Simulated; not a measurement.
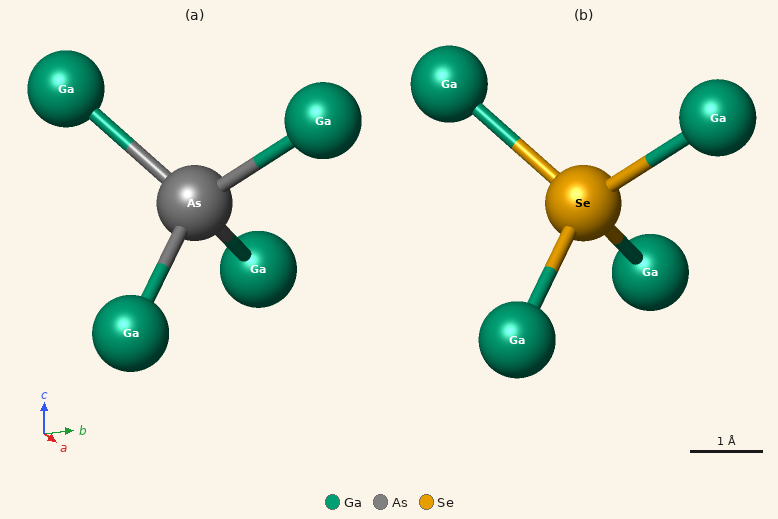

Left: perfect GaAs. Right: the same region with one point defect, after relaxing the atoms in a supercell of 128 sites. Style: ball-and-stick. Shown: the atoms within 3.3 Å of one point, slightly off an axis.

Level of theory: DFT, PBEsol, PAW, plane waves. Set-up: plane-wave cutoff 420 eV; k-point mesh 1 × 1 × 1; mesh shifted by (0.25, 0.25, 0.25); no spin polarisation. Fermi-Dirac smearing of 0.01 eV. A uniform background neutralises the charged cell. The axes drawn are those of the host's conventional cell.

What kind of defect was made?

Answer. An arsenic atom is replaced by selenium.

The charge state of the cell is +1.

What does the relaxation do around it?

Answer. In the host the As atom has 4 Ga at 2.45 Å; the Se atom ends with 4 Ga at 2.55 to 2.56 Å. Of the host's atoms, a gallium atom moves furthest from its site, by 0.11 Å.

Limits of the set-up: the cell is charged, on a uniform background, and energies carry no finite-size correction.

The run behind this (128 atoms in its input, 3 SCF iterations) took 9.6 s of wall time on one NVIDIA GB200 GPU, with 8 threads of Arm Neoverse V2. The machine was shared, and the program was a development build.
